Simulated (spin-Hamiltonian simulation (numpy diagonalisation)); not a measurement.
# Ti³⁺: resonance fields against angle

Each point is a computed resonance of Ti³⁺ at 9.5 GHz for one direction of the field in the zx plane. Spin S = 1/2; g = 1.8434, 1.8851 and 1.9561 along x, y and z; A⊥(⁴⁷Ti) = 25.2 MHz and A∥(⁴⁷Ti) = 51.3 MHz.

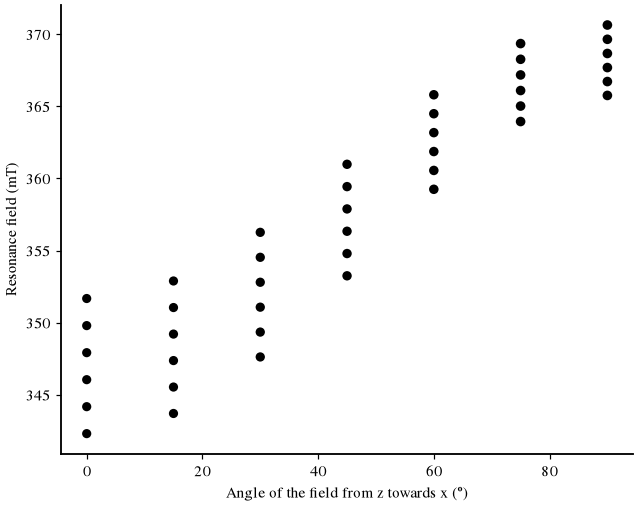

The ⁴⁷Ti nucleus, with spin 5/2, splits the resonance into six. With the field along z the lines run from 342.3 to 351.7 mT, so |A| = g μ_B ΔB/h = 51.3 MHz for a mean step of 1.87 mT. With the field along x the lines run from 365.8 to 370.6 mT, so |A| = g μ_B ΔB/h = 25.2 MHz for a mean step of 0.98 mT.
